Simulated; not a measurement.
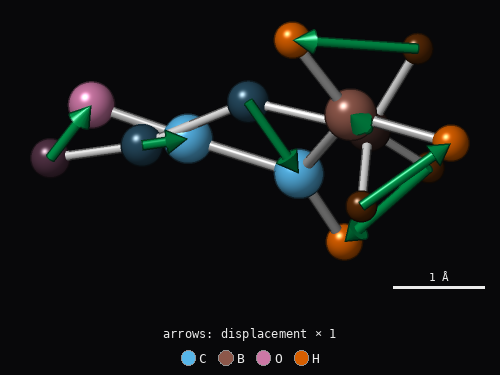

A relaxation of C$_{2}$H$_{3}$BO. The starting structure is drawn faded, the final one solid; green arrows show the displacements, at their true length. The two geometries are superimposed by the best rigid fit.

Style: ball-and-stick. Shown at a tilt.



Level of theory: RKS PBE-D4/def2-SVP. Set-up: force threshold 0.03 eV/Å; at most 250 steps.

**Atoms of which element are displaced furthest, and by how much?**

Hydrogen: up to 1.47 Å, against 1.02 Å for carbon.

**Describe the change and its energy.**

Over 18 geometry steps the energy falls by 398.4 kJ/mol. The largest force component goes from 3.6 to 0.029 eV/Å. The atom that moves furthest after the best rigid fit is an H atom (1.47 Å). Largest moves by element: H 1.47 Å, C 1.02 Å, O 0.81 Å, B 0.40 Å. Among the contacts that change: B–H 1.150 → 2.342 Å, C–H 2.141 → 1.102 Å, C–C 1.432 → 1.341 Å, B–H 1.150 → 1.216 Å. New bonds form, among them: C–H (2.14 → 1.10 Å). Bonds break, among them: B–H (1.15 → 2.34 Å). Bond angles that change, for instance: B–C–C 148.4° → 116.2°, H–B–H 109.9° → 120.7°, C–C–O 167.2° → 177.1°.

Run time: the run behind this (7 atoms in its input) took 19 s of wall time on 2 threads of Arm Neoverse V1. Command: `dft run in.yaml --threads 2 --pin off --events-out ev --progress --plain --max-ram 4352MiB`. The host was shared, and the program was a development build.
